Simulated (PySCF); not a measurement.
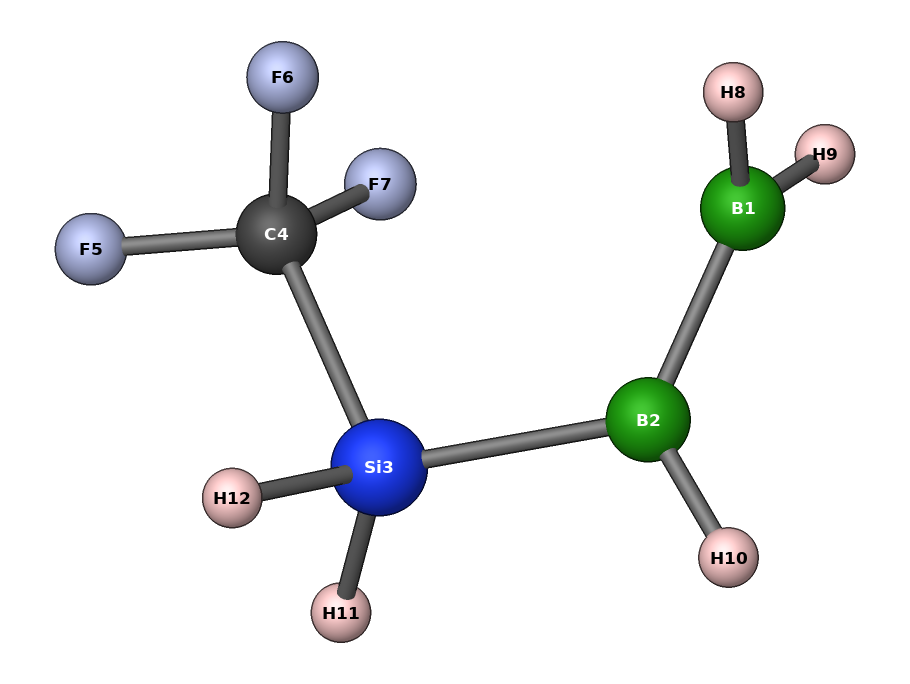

The questions are on Hirshfeld charges. The computed structure is the end point of a GFN2-xTB optimisation. No frequency run is at hand to confirm it as a minimum. Properties computed with PBE0/pcSseg-1, gas phase (PySCF 2.14.0).

Give the Hirshfeld charges atom by atom.

```csv
atom,value (e)
B1,0.08
B2,0.04
Si3,0.27
C4,0.16
F5,−0.11
F6,−0.11
F7,−0.11
H8,−0.03
H9,−0.03
H10,−0.03
H11,−0.06
H12,−0.06
```

The geometry is semi-empirical. Around B, Si such bond lengths and angles can be off by a tenth of an ångström or more and by several degrees, and values that hang on the shape move with them.

Time and hardware: the PBE0/pcSseg-1 NMR shielding run behind this (12 atoms in its input) needed 37 s (wall time) on one thread of Arm Neoverse N1, with a peak memory of 0.71 GiB. The host was shared with other jobs, which can slow a run.
